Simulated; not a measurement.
## 1T-CdBrI 4 layers, AA: dipole of the cell against applied field, fitted and tested on a withheld row

System: 1T-CdBrI 4 layers, AA, 4 I, 4 Cd and 4 Br in the cell. Cell as run: a = 4.133, b = 4.133, c = 40.923 Å, angles 90.0, 90.0, 120.0°, 12 atoms. From the study “4-layer 1T-CdBrI (AA) in a perpendicular field”.

Method: plane-wave DFT, PBE-D3(BJ), built-in PAW; response to a field along the normal, atoms held. The program's warnings: xc potential rough in thin density. Semilocal functionals give gaps that are too small, and excitons are not included. Spin-orbit coupling is left out, which matters for the bands of elements this heavy.

Computed values, one withheld:

```
applied field (V/Å)  dipole of the cell (e·Å)
              -0.05                   -0.1762
                  0                   -0.0941
               0.05                         ?
                0.1                    0.0701
                0.2                    0.2346
                0.3                    0.4015
```

**Question.** Fit the rows given and predict the dipole of the cell at applied field = 0.05 V/Å.

**Law.** In a weak field the induced dipole is proportional to the field, so the points should lie on a straight line whose intercept is the permanent dipole. In symbols, p = c0 + c1 F, with dipole of the cell in e·Å.

**Fit.** Least squares on 5 rows: the means are 0.11 for F and 0.08718 for the value; the sums about the means are Sxx = 0.082 and Sxy = 0.135241. So c1 = Sxy/Sxx = 1.64928 and c0 = 0.08718 − c1 × 0.11 = -0.094241.

```
applied field (V/Å)  computed       fit  computed − fit
              -0.05   -0.1762  -0.17671         0.00051
                  0   -0.0941  -0.09424         0.00014
                0.1    0.0701   0.07069        -0.00059
                0.2    0.2346   0.23562        -0.00102
                0.3    0.4015   0.40054         0.00096
```

The slope, 1.65 e Å²/V, is the response of the cell; times 14.40 eV Å it is a polarisability volume α of 23.7 Å³. Over the cell's area of 14.79 Å², 4πα/A = 20.2 Å, which in a slab model is d (1 − 1/ε).

**Prediction.** At applied field = 0.05 V/Å the law predicts -0.01178 e·Å. The computed value is -0.0121 e·Å, 0.00032 below the prediction. The row lies between fitted rows, so this is an interpolation. The miss is smaller than the rms residual of the fit, 0.00072.

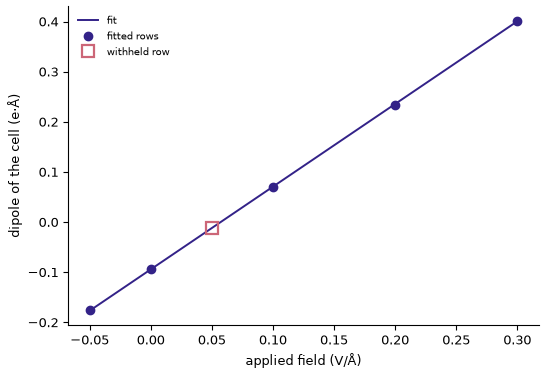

The rows, the fitted law and the withheld row.

Wall times in the study that this comes from, which may hold more runs than are used here (PBE-D3(BJ), CdIBr, 12 atoms, k-mesh 12×12×1, cutoff 420 eV), all on 4 threads of Arm Neoverse V2, shared host:

| run | runs | wall time |
| --- | --- | --- |
| SCF, bands and DOS | 2 | 1.7 to 1.8 min each |
| SCF and bands | 4 | 93 to 95 s each |

[Logs are printed without paths, hosts, clocks, repeated set-up lines and the standing remarks that a program may print on its own settings, such as how far it seeks lower states.]

[Hosts, paths, dates, database ids (printed as entryN), source tags and the programs' standing remarks are cut or masked in the printed files.]

[Maps of the electrostatic potential energy from the program leave out the sawtooth potential of an applied field or a dipole correction, so their vacuum need not be flat; planar profiles and work functions include it.]
